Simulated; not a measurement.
# Neighbours in CsPbBr₃, shell by shell

CsPbBr₃, cubic, space group Pm3̄m (No. 221), with a = 5.870 Å. This is the relaxed structure, by PBEsol.

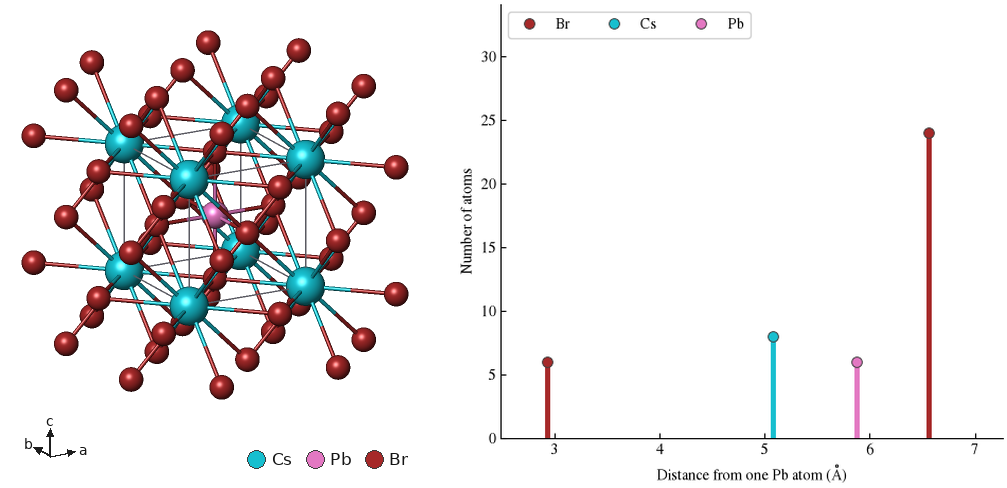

Counting outward from one Pb, the atoms come in shells: 6 Br at 2.94 Å, 8 Cs at 5.08 Å, 6 Pb at 5.87 Å and 24 Br at 6.56 Å. These are the distances at which a pair distribution function of the crystal peaks. The nearest other Pb atoms lie 5.87 Å away, 2.00 times as far as the first shell.

```
distance (Å)  element  atoms
       2.935       Br      6
       5.084       Cs      8
       5.870       Pb      6
       6.563       Br     24
```

Measured cost: 2.5 s on 8 threads of Arm Neoverse V2, shared host (cell relaxation, PBEsol, CsPbBr3, 5 atoms, k-mesh 6×6×6, cutoff 420 eV).
